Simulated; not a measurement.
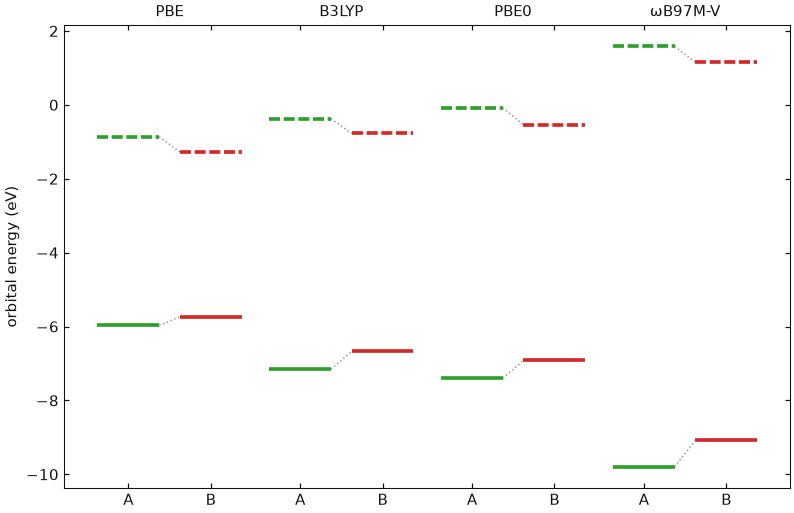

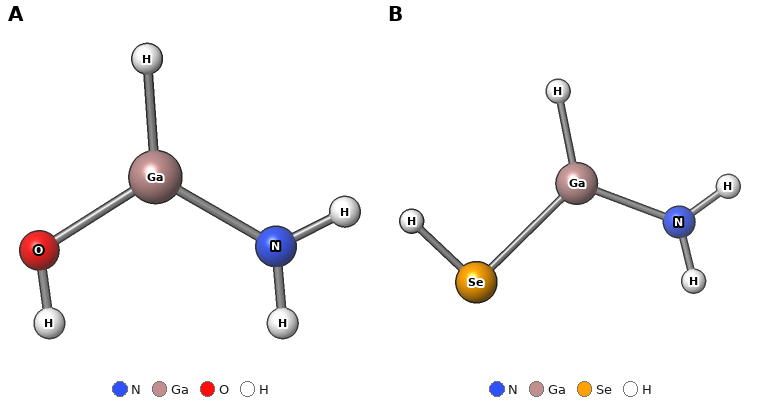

One change: A, GaNH₄O (SMILES [NH2][GaH][OH]), becomes B, GaNH₄Se (SMILES [NH2][GaH][SeH]). OH on Ga is replaced by SeH. HOMO (solid) and LUMO (dashed) computed in def2-TZVPP at PBE0-D4/def2-TZVP geometries, both minima by their frequencies, gas phase. Empty levels above zero depend strongly on the basis.

### What does the change do to HOMO and LUMO?

PBE: the HOMO rises by 0.24 eV, the LUMO falls by 0.42 eV, and the separation goes from 5.11 to 4.46 eV. B3LYP: the HOMO rises by 0.48 eV, the LUMO falls by 0.40 eV, and the separation goes from 6.78 to 5.90 eV. PBE0: the HOMO rises by 0.48 eV, the LUMO falls by 0.45 eV, and the separation goes from 7.31 to 6.38 eV. ωB97M-V: the HOMO rises by 0.72 eV, the LUMO falls by 0.43 eV, and the separation goes from 11.38 to 10.23 eV.

### Do the functionals agree on the effect?

They agree on the direction for both levels; the HOMO shift lies between 0.24 and 0.72 eV and the LUMO shift between −0.45 and −0.40 eV, while the separations themselves differ by up to 6.3 eV between functionals.
